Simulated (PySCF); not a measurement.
# C$_{5}$H$_{9}$FSi: NMR shielding calculation

- system: C$_{5}$H$_{9}$FSi
- method: GIAO PBE0/pcSseg-1 NMR shielding, non-relativistic, gas phase (PySCF 2.14.0)

The geometry comes from this level: GFN2-xTB. Figures and captions count atoms from 1; the log counts them from 0 in places.

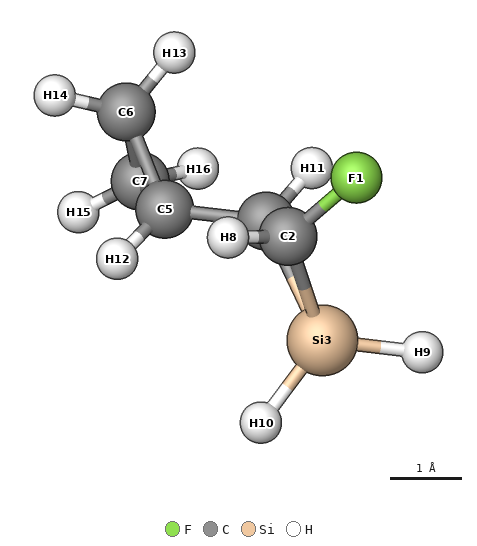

*The structure (ball-and-stick view, seen at a tilt; atoms are numbered from 1 in the order of the input).*

Input:
```
{"job": {"kind": "nmr", "xc": "PBE0", "basis": "pcSseg-1", "pop": false}, "charge": 0, "multiplicity": 1}
F      2.378472     0.203600    -1.723067
C      1.808967     0.416478    -0.489093
Si     1.984514    -0.877440     0.885873
C      0.525380    -0.373395    -0.218051
C     -0.662388     0.382813     0.278470
C     -1.771009     0.741538    -0.670038
C     -1.992368    -0.301249     0.383733
H      1.778998     1.486467    -0.306490
H      2.690509    -2.097769     0.558313
H      2.030081    -0.352511     2.236668
H      0.275149    -1.050162    -1.029686
H     -0.424797     1.109524     1.046926
H     -1.683634     0.416637    -1.695689
H     -2.256990     1.698981    -0.558816
H     -2.633104    -0.062090     1.218703
H     -2.055380    -1.332478     0.070834
```

The first line tells a small driver script what to run in PySCF; the rest is the geometry in Å.

Machine: 1 CPU thread, shared host.

Run as:
```bash
OMP_NUM_THREADS=1 python <driver script> task.json out
```

The program's output:
```
coarse grid: 13720 points
cycle   1  E = -584.5869411633  dE =  9.447e-01  |g| = 5.216e-01  |ddm| = 3.597e+00
cycle   2  E = -584.5475214088  dE =  3.942e-02  |g| = 7.096e-01  |ddm| = 1.108e+00
cycle   3  E = -584.6463522751  dE = -9.883e-02  |g| = 4.632e-02  |ddm| = 6.784e-01
cycle   4  E = -584.6466627638  dE = -3.105e-04  |g| = 2.327e-02  |ddm| = 5.506e-02
cycle   5  E = -584.6467792760  dE = -1.165e-04  |g| = 5.946e-03  |ddm| = 2.337e-02
cycle   6  E = -584.6467869434  dE = -7.667e-06  |g| = 1.060e-03  |ddm| = 6.434e-03
final grid: 127920 points
cycle   7  E = -584.6950279786  dE = -3.971e-05  |g| = 8.754e-03  |ddm| = 3.112e-02
cycle   8  E = -584.6950103285  dE =  1.765e-05  |g| = 1.235e-02  |ddm| = 1.985e-02
cycle   9  E = -584.6950469585  dE = -3.663e-05  |g| = 1.120e-03  |ddm| = 1.215e-02
cycle  10  E = -584.6950472186  dE = -2.601e-07  |g| = 2.983e-04  |ddm| = 1.212e-03
cycle  11  E = -584.6950472379  dE = -1.934e-08  |g| = 4.869e-05  |ddm| = 2.730e-04
cycle  12  E = -584.6950472384  dE = -5.066e-10  |g| = 1.587e-05  |ddm| = 7.706e-05
```

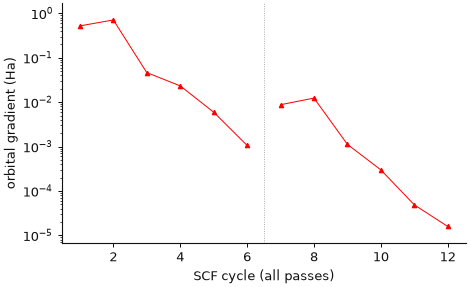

*Convergence of the self-consistent field: orbital gradient against the SCF cycle. The dotted line marks the change from a coarse to the final integration grid.*

The first 6 cycles use a coarse grid, the final grid takes over at cycle 7, and the field converges after 12 cycles in all.

```
converged SCF energy = -584.6950472384

GIAO shielding tensors (ppm)
atom      isotropic    diamagn.    paramagn.     s11        s22        s33       span
  0 F      419.880     470.563     -50.683    374.387    416.974    468.279     93.892
  1 C      103.882     247.898    -144.016     41.477     78.348    191.820    150.343
  2 Si     486.758     881.191    -394.433    387.561    416.841    655.874    268.314
  3 C      159.528     250.284     -90.756    129.634    145.175    203.775     74.141
  4 C      171.508     244.944     -73.436    140.387    159.105    215.034     74.647
  5 C      176.366     253.074     -76.708    144.803    174.398    209.897     65.094
  6 C      179.711     253.152     -73.441    150.522    175.908    212.704     62.182
  7 H       26.543      30.670      -4.127     22.916     27.431     29.281      6.365
  8 H       28.627      29.829      -1.202     23.629     26.316     35.934     12.305
  9 H       29.100      30.239      -1.139     24.253     26.759     36.288     12.036
 10 H       31.153      32.279      -1.126     25.575     30.920     36.964     11.389
 11 H       31.580      32.391      -0.811     23.991     30.732     40.016     16.025
 12 H       31.215      31.722      -0.508     26.034     28.646     38.963     12.928
 13 H       30.970      30.756       0.214     25.370     26.235     41.303     15.933
 14 H       31.118      30.722       0.396     25.425     26.501     41.428     16.003
 15 H       31.390      31.568      -0.177     25.939     28.842     39.389     13.450
```

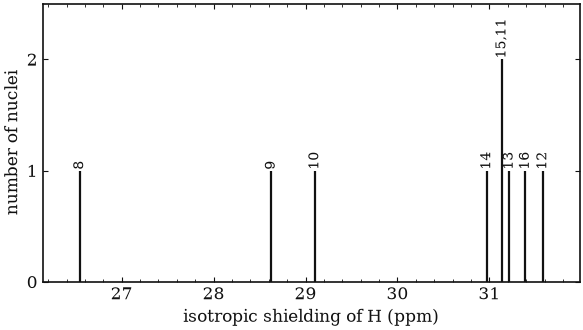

*Isotropic shieldings of the hydrogen nuclei in this fixed geometry, labelled by atom number; shielding grows to the right, so chemical shift grows to the left.*

The least shielded is H8 (26.5 ppm), the most shielded H12 (31.6 ppm).

Summary:

- outcome: converged
- total energy: −584.695047 hartree
- HOMO: −6.78 eV
- LUMO: 0.11 eV
- dipole moment: 1.93 D
- isotropic shielding, F: 419.9 ppm
- isotropic shielding, C: 103.9 to 179.7 ppm
- isotropic shielding, Si: 486.8 ppm
- isotropic shielding, H: 26.5 to 31.6 ppm
- wall time: 16 s
- peak memory: 0.94 GiB

Hardware: one thread of Arm Neoverse V2. The machine was shared with other jobs.
